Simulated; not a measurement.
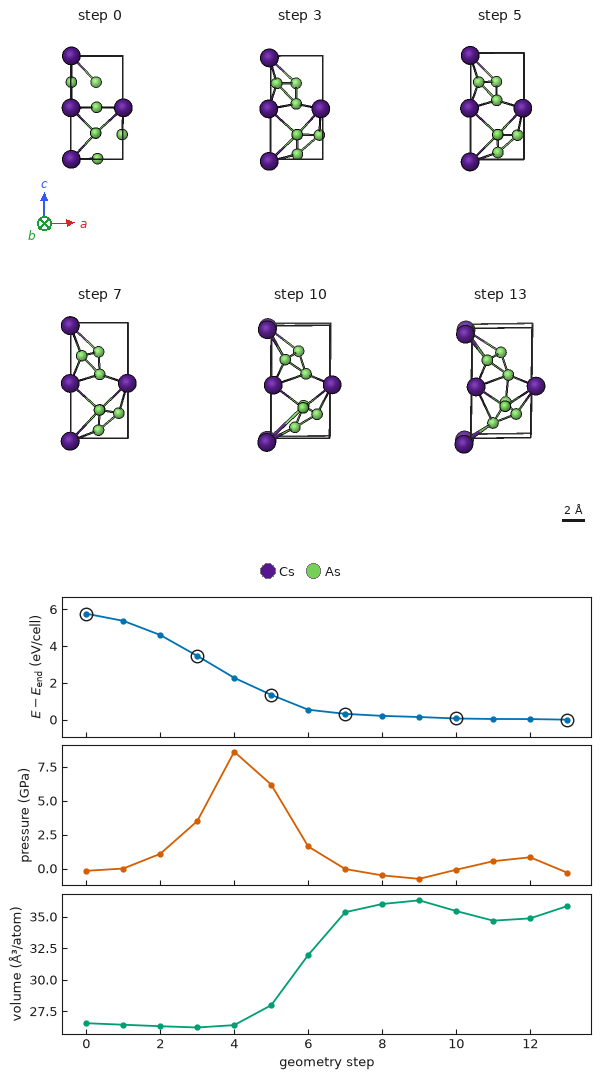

Frames of a relaxation of crystalline CsAs$_{3}$ (built on the Cu3Au (L1_2)_221 type) (coarse preliminary run), marked on the history of the run. The picture is a ball-and-stick view of the cell of the calculation, seen along the b axis.

Level of theory: DFT PBE, scalar-relativistic, plane waves, PAW. (plane-wave cutoff 420 eV; k-point mesh 6 × 6 × 4; occupations gaussian; smearing width 0.1 eV; no spin polarisation; cell and atoms relaxed; force threshold 0.015 eV/Å; at most 120 steps)

> Describe the path.

The run was cut off at its time limit before the relaxation converged, so the last structure is only a point on the way. Over 13 geometry steps the energy falls by 5.761 eV per cell of the calculation. The largest force component goes from 0.8 to 0.16 eV/Å. Pressure: −0.17 GPa at the start and −0.31 GPa at the end. The largest move relative to the cell is that of an As atom, 1.62 Å along [−3 3 2]. Largest moves by element: As 1.62 Å, Cs 0.97 Å. The drawn cell changes as follows: a 4.768 → 5.468 Å (+14.7 %), b 4.729 → 5.277 Å (+11.6 %), c 9.424 → 10.055 Å (+6.7 %), α 90.1° → 81.5°, β 90.0° → 88.4°, γ 89.4° → 88.3°; the volume changes by +34.9 %. Among the contacts that change: As–Cs 3.260 → 5.203 Å, As–As 3.330 → 5.106 Å, As–As 3.332 → 5.005 Å, As–Cs 3.385 → 4.869 Å. New bonds form: As–As (3.27 → 2.39 Å). Bonds break: As–Cs (3.26 → 5.20 Å). Among the angles between lasting bonds that change: Cs–As–Cs 177.1° → 127.6°, Cs–As–Cs 175.9° → 131.7°, Cs–As–Cs 175.5° → 131.6°. The space group stays P1 (No. 1). From step 0 to 3: an As atom moves most (0.53 Å), volume −1.3 %, energy −2.292 eV per cell of the calculation. From step 3 to 5: an As atom moves most (0.29 Å), volume +6.7 %, energy −2.121 eV per cell of the calculation. From step 5 to 7: an As atom moves most (0.34 Å), volume +26.3 %, energy −1.032 eV per cell of the calculation. From step 7 to 10: an As atom moves most (0.56 Å), volume +0.3 %, energy −0.252 eV per cell of the calculation. From step 10 to 13: an As atom moves most (0.43 Å), volume +1.1 %, energy −63.2 meV per cell of the calculation.

```json
{"step": "0", "E − E(0), meV/atom": "0.00", "largest force component, eV/Å": "0.7961", "pressure, GPa": "-0.17", "volume, Å³/atom": "26.562"}
{"step": "1", "E − E(0), meV/atom": "-48.38", "largest force component, eV/Å": "1.1020", "pressure, GPa": "0.00", "volume, Å³/atom": "26.442"}
{"step": "2", "E − E(0), meV/atom": "-144.61", "largest force component, eV/Å": "1.6137", "pressure, GPa": "1.08", "volume, Å³/atom": "26.322"}
{"step": "3", "E − E(0), meV/atom": "-286.49", "largest force component, eV/Å": "1.6858", "pressure, GPa": "3.50", "volume, Å³/atom": "26.223"}
{"step": "4", "E − E(0), meV/atom": "-435.65", "largest force component, eV/Å": "1.5409", "pressure, GPa": "8.62", "volume, Å³/atom": "26.408"}
{"step": "5", "E − E(0), meV/atom": "-551.57", "largest force component, eV/Å": "0.6432", "pressure, GPa": "6.19", "volume, Å³/atom": "27.990"}
{"step": "6", "E − E(0), meV/atom": "-652.46", "largest force component, eV/Å": "0.1730", "pressure, GPa": "1.62", "volume, Å³/atom": "31.966"}
{"step": "7", "E − E(0), meV/atom": "-680.63", "largest force component, eV/Å": "0.1760", "pressure, GPa": "-0.04", "volume, Å³/atom": "35.358"}
{"step": "8", "E − E(0), meV/atom": "-694.37", "largest force component, eV/Å": "0.2858", "pressure, GPa": "-0.51", "volume, Å³/atom": "36.007"}
{"step": "9", "E − E(0), meV/atom": "-702.03", "largest force component, eV/Å": "0.3261", "pressure, GPa": "-0.76", "volume, Å³/atom": "36.300"}
{"step": "10", "E − E(0), meV/atom": "-712.16", "largest force component, eV/Å": "0.1355", "pressure, GPa": "-0.09", "volume, Å³/atom": "35.451"}
{"step": "11", "E − E(0), meV/atom": "-715.42", "largest force component, eV/Å": "0.2696", "pressure, GPa": "0.54", "volume, Å³/atom": "34.688"}
{"step": "12", "E − E(0), meV/atom": "-716.14", "largest force component, eV/Å": "0.4058", "pressure, GPa": "0.83", "volume, Å³/atom": "34.869"}
{"step": "13", "E − E(0), meV/atom": "-720.06", "largest force component, eV/Å": "0.1648", "pressure, GPa": "-0.31", "volume, Å³/atom": "35.843"}
```

Timing: the PBE cell relaxation behind this (8 atoms in its input) was stopped at its time limit after 14 min of wall time on one thread of Intel Xeon 6975P-C (Granite Rapids), with a peak memory of 1.1 GiB. The command was `dft run input.yaml --threads 1 --pin off --max-ram 2560MiB --backend cpu --events-out ev --progress --plain --runs-dir out`. The host was shared, and the program was a development build.
